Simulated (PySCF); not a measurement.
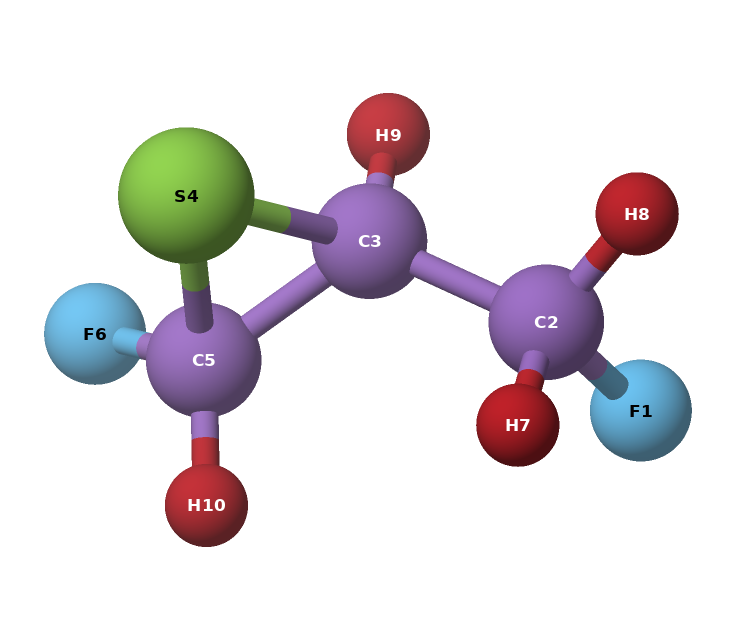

The computed structure is the end point of a GFN2-xTB optimisation. No frequency run is at hand to confirm it as a minimum. Method: B3LYP/pcJ-1 indirect spin-spin coupling, non-relativistic, gas phase (PySCF 2.14.0). Isotopes: 13C, 19F, 1H, 33S.

Give the spin–spin coupling constants of these pairs, with the number of bonds between them: C5/F6, F1/C3, F1/H7, C3/F6, F6/H10, F1/C5.

```
   pair  bonds apart  J (Hz)
 C5, F6            1  −345.0
 F1, C3            2    23.8
 F1, H7            2    53.7
 C3, F6            2     4.5
F6, H10            2    76.0
 F1, C5            3     2.3
```

Density functionals are unreliable for couplings to fluorine, so those rows may be far off.

The B3LYP/pcJ-1 indirect spin-spin coupling run behind this (10 atoms in its input) took 25 s on one thread of Intel Xeon 6975P-C, with a peak memory of 0.84 GiB. The host was shared with other jobs, which can slow a run.
